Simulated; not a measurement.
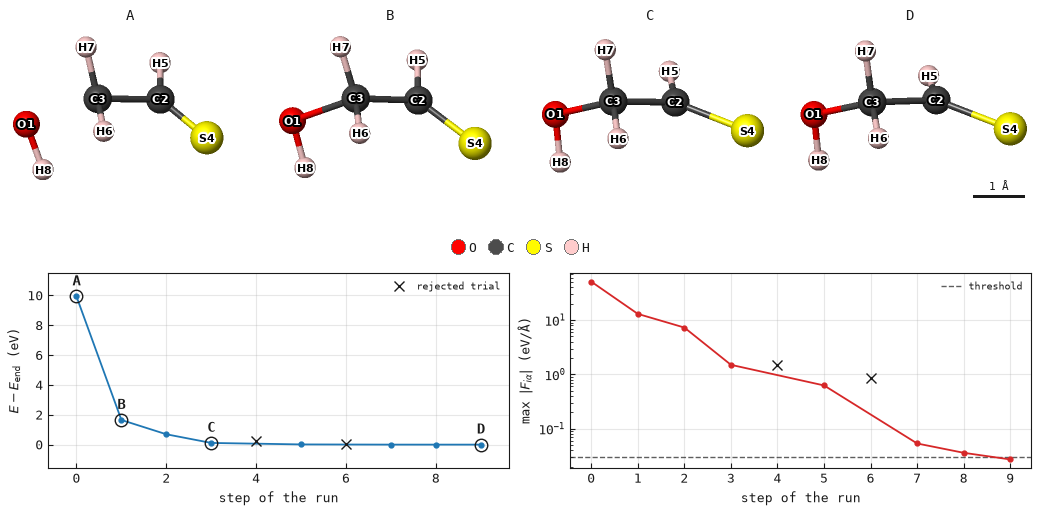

Frames of a relaxation of C₂H₄OS, marked on the history of the run. A ball-and-stick model, seen from a free direction.



Theory: RKS PBE-D4/def2-SVP.

Input file:
```yaml
crystal:
  periodic: [false, false, false]
  atoms:
    - {symbol: O, position_ang: [1.683945, -0.295992, -0.421073]}
    - {symbol: C, position_ang: [-0.805226, -0.265578, 0.605460]}
    - {symbol: C, position_ang: [0.143480, 0.618381, -0.149868]}
    - {symbol: S, position_ang: [-1.833511, -0.681682, 0.149018]}
    - {symbol: H, position_ang: [-0.462981, -0.550167, 1.622001]}
    - {symbol: H, position_ang: [-0.297777, 0.958850, -1.085595]}
    - {symbol: H, position_ang: [0.428124, 1.478168, 0.462270]}
    - {symbol: H, position_ang: [1.293979, -0.993612, -0.970757]}
basis:
  gaussian: {orbitals: def2-SVP}
hamiltonian: {xc: pbe, dispersion: d4}
relax: {f_tol: 0.03, max_steps: 250}
```

Launched with:
```bash
dft run in.yaml --threads 2 --pin off --events-out ev --progress --plain --max-ram 4352MiB
```

> What happens along the run?

After 7 accepted moves (9 points after the start) the energy has fallen by 9.935 eV. The largest force component goes from 51 to 0.027 eV/Å. The line search rejected the trial steps at points 4, 6 of the run, counted from 0. The largest move after the best rigid fit is that of S4, 0.55 Å. Largest moves by element: S 0.55 Å, H 0.39 Å, O 0.29 Å, C 0.15 Å. Among the contacts that change: C2–S4 1.200 → 1.630 Å, C3–S4 2.385 → 2.800 Å, O1–C3 1.812 → 1.414 Å, C3–H6 1.089 → 1.116 Å. New bonds form: O1–C3 (1.81 → 1.41 Å). Among the angles between lasting bonds that change: H6–C3–H7 109.9° → 106.3°, C2–C3–H7 110.2° → 107.2°, C3–C2–S4 123.7° → 126.3°. Among other motions, groups turn about C2–C3 by about 25°. Cost: 12 s on 2 threads of Arm Neoverse V2, on a shared host. From step 0 to 1: S4 moves most (0.20 Å), energy −8.282 eV. From step 1 to 3: S4 moves most (0.39 Å), energy −1.539 eV. From step 3 to 9: H5 moves most (0.10 Å), energy −0.113 eV.
